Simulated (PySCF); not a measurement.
Run report: C$_{4}$H$_{8}$GeO$_{2}$, NMR shielding calculation

System: C$_{4}$H$_{8}$GeO$_{2}$, SMILES C=C[C@H]([GeH3])C(=O)O.
Method: GIAO PBE0/pcSseg-1 NMR shielding, non-relativistic, gas phase (PySCF 2.14.0).

The geometry comes from this level: PBE0-D3(BJ)/def2-SVP. Figures and captions count atoms from 1; the log counts them from 0 in places.

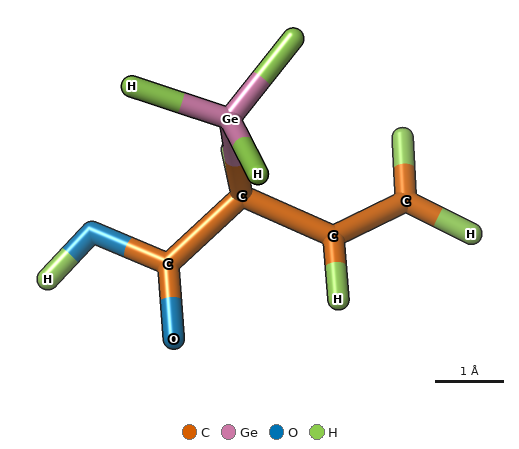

Fig. 1: The input geometry (stick view, seen at a tilt). Sticks mark near contacts.

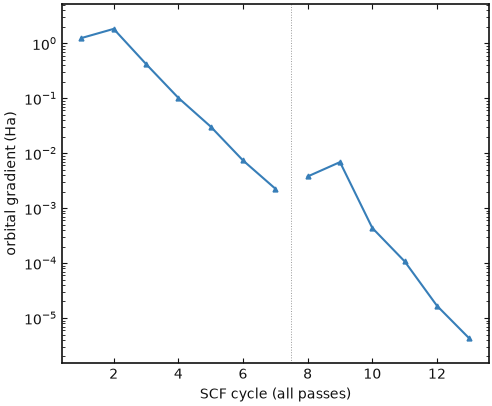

Fig. 2: Convergence of the self-consistent field: orbital gradient against the SCF cycle. The dotted line marks the change from a coarse to the final integration grid. The first 7 cycles use a coarse grid, the final grid takes over at cycle 8, and the field converges after 13 cycles in all.

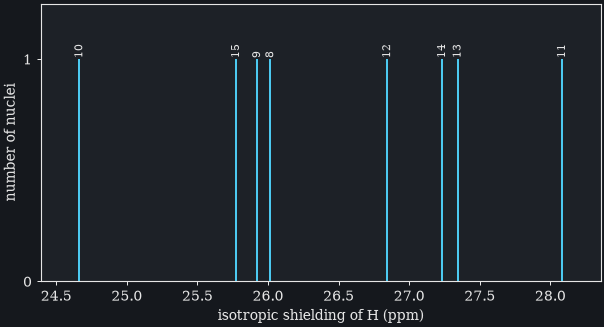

Fig. 3: Isotropic shieldings of the hydrogen nuclei in this fixed geometry, labelled by atom number; shielding grows to the right, so chemical shift grows to the left. The least shielded is H10 (24.7 ppm), the most shielded H11 (28.1 ppm).

The input that produced these results follows, with the program's output.

The input
```
{"job": {"kind": "nmr", "xc": "PBE0", "basis": "pcSseg-1", "pop": false}, "charge": 0, "multiplicity": 1}
C     -2.309786    -0.097121    -0.719902
C     -0.986950    -0.173337    -0.880940
C      0.005385    -0.299035     0.225380
Ge     0.580153     1.543329     0.746757
C      1.223859    -1.079584    -0.159763
O      1.657826    -1.193494    -1.277310
O      1.824524    -1.627990     0.907100
H     -2.774324    -0.145830     0.270452
H     -2.976547     0.015484    -1.577760
H     -0.548099    -0.124310    -1.883866
H     -0.430830    -0.725180     1.141114
H      1.758483     1.472670     1.734819
H     -0.637083     2.214721     1.402561
H      0.991122     2.302498    -0.524240
H      2.617854    -2.074832     0.573688
```

The first line tells a small driver script what to run in PySCF; the rest is the geometry in Å.

Launched with:
```bash
OMP_NUM_THREADS=1 python <driver script> task.json out
```

The program's output
```
coarse grid: 58272 points
cycle   1  E = -2383.6174964029  dE =  2.868e-01  |g| = 1.248e+00  |ddm| = 3.588e+00
cycle   2  E = -2383.2642564953  dE =  3.532e-01  |g| = 1.834e+00  |ddm| = 2.083e+00
cycle   3  E = -2383.7871515418  dE = -5.229e-01  |g| = 4.218e-01  |ddm| = 1.618e+00
cycle   4  E = -2383.8176583054  dE = -3.051e-02  |g| = 1.019e-01  |ddm| = 3.309e-01
cycle   5  E = -2383.8191667784  dE = -1.508e-03  |g| = 3.055e-02  |ddm| = 6.908e-02
cycle   6  E = -2383.8193218593  dE = -1.551e-04  |g| = 7.397e-03  |ddm| = 2.324e-02
cycle   7  E = -2383.8193307336  dE = -8.874e-06  |g| = 2.262e-03  |ddm| = 6.943e-03
final grid: 123264 points
cycle   8  E = -2383.8193187862  dE =  2.217e-06  |g| = 3.773e-03  |ddm| = 4.846e-03
cycle   9  E = -2383.8193106610  dE =  8.125e-06  |g| = 6.893e-03  |ddm| = 8.224e-03
cycle  10  E = -2383.8193222332  dE = -1.157e-05  |g| = 4.354e-04  |ddm| = 5.441e-03
cycle  11  E = -2383.8193222684  dE = -3.525e-08  |g| = 1.074e-04  |ddm| = 3.184e-04
cycle  12  E = -2383.8193222706  dE = -2.211e-09  |g| = 1.669e-05  |ddm| = 9.464e-05
cycle  13  E = -2383.8193222707  dE = -5.002e-11  |g| = 4.250e-06  |ddm| = 1.253e-05
converged SCF energy = -2383.8193222707

GIAO shielding tensors (ppm)
atom      isotropic    diamagn.    paramagn.     s11        s22        s33       span
  0 C       63.828     253.764    -189.936    -48.189     80.918    158.755    206.944
  1 C       41.120     255.070    -213.950    -79.165     48.970    153.554    232.719
  2 C      147.026     251.863    -104.837    130.315    137.204    173.559     43.244
  3 Ge    1503.168    2756.316   -1253.148   1407.683   1464.847   1636.975    229.292
  4 C        8.393     250.191    -241.798    -96.278     45.409     76.048    172.326
  5 O      -88.637     402.830    -491.467   -336.037   -209.931    280.056    616.093
  6 O      124.805     391.197    -266.392    -18.217    134.217    258.417    276.634
  7 H       26.016      31.160      -5.144     22.317     24.831     30.902      8.585
  8 H       25.923      28.604      -2.681     23.096     24.622     30.053      6.957
  9 H       24.664      31.645      -6.981     22.047     24.147     27.797      5.750
 10 H       28.082      33.003      -4.921     24.632     27.764     31.850      7.218
 11 H       26.844      28.386      -1.542     20.211     22.731     37.590     17.379
 12 H       27.343      28.931      -1.588     21.253     22.950     37.827     16.573
 13 H       27.233      28.706      -1.474     21.151     23.199     37.349     16.198
 14 H       25.774      29.794      -4.020     20.211     22.703     34.406     14.195
```

Results in brief

| quantity | value |
| --- | --- |
| outcome | converged |
| total energy | −2383.819322 hartree |
| HOMO | −7.34 eV |
| LUMO | −0.22 eV |
| dipole moment | 1.71 D |
| isotropic shielding, C | 8.4 to 147.0 ppm |
| isotropic shielding, Ge | 1503.2 ppm |
| isotropic shielding, O | −88.6 to 124.8 ppm |
| isotropic shielding, H | 24.7 to 28.1 ppm |
| hardware | 1 CPU thread, shared host |
| wall time | 24 s |
| peak memory | 0.79 GiB |

Notes

Spin–orbit coupling is left out, which matters for the heavy atoms.

Hardware: one thread of Arm Neoverse V1. The machine was shared with other jobs.
